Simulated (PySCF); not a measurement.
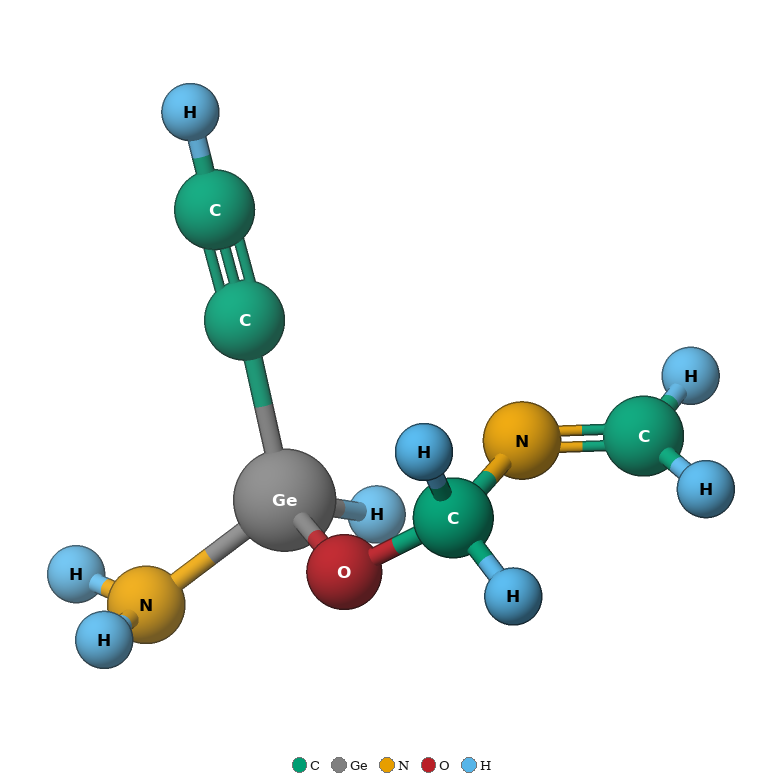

Computed geometry: GFN2-xTB optimisation. No frequency run is at hand to confirm it as a minimum. Level of theory: CAM-B3LYP/def2-SVPD, gas phase (PySCF 2.14.0). Excitations: vertical, linear response.

Computed properties:

The species is C₄H₈GeN₂O (`C#[C][Ge@H]([NH2])[O]CN=C`).
- dipole moment: 2.11 D
- HOMO energy (Kohn–Sham orbital): −8.71 eV
- LUMO energy (Kohn–Sham orbital): 0.30 eV
- HOMO–LUMO gap: 9.01 eV
- mean static polarisability: 93.1 bohr³
- lowest vertical singlet excitation: 4.97 eV
- its oscillator strength: 0.001
- brightest of the 8 lowest singlets: 6.40 eV
- its oscillator strength: 0.03

The geometry is semi-empirical. Around Ge such bond lengths and angles can be off by a tenth of an ångström or more and by several degrees, and values that hang on the shape move with them.

The TDDFT CAM-B3LYP/def2-SVPD run behind this (16 atoms in its input) took 2.4 min of wall time on one thread of Arm Neoverse N1, with a peak memory of 1.2 GiB. The host was shared with other jobs, which can slow a run.
